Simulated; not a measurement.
# Band structure of 1T-PdS₂ monolayer

1T-PdS₂ monolayer, a = 3.512 Å in the plane. The bands below were taken from a PBE calculation by the program (a plane-wave cutoff of 420 eV and 18 × 18 × 1 k-points). Zero is the top of the valence band.

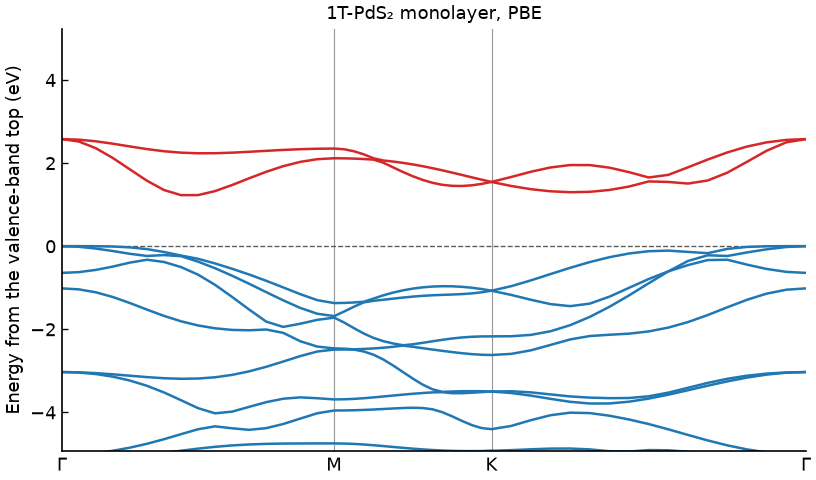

**Where on the path is the highest filled state?** At Γ.

**Where is the bottom of the conduction band?** Between Γ and M (about 44 % of the way from Γ).

**Is the gap on this path direct, and how large is it?** Indirect, 1.23 eV; the smallest vertical gap is 1.45 eV.

Gaps from PBE tend to fall short of measured ones, often by a third or more. Spin–orbit coupling isn't included.

Cost of the run (SCF, bands and DOS, PBE-D3(BJ), PdS2, 3 atoms, k-mesh 18×18×1, cutoff 420 eV): 15 s of wall time on 2 threads of Intel Xeon at 2.70GHz, shared host.
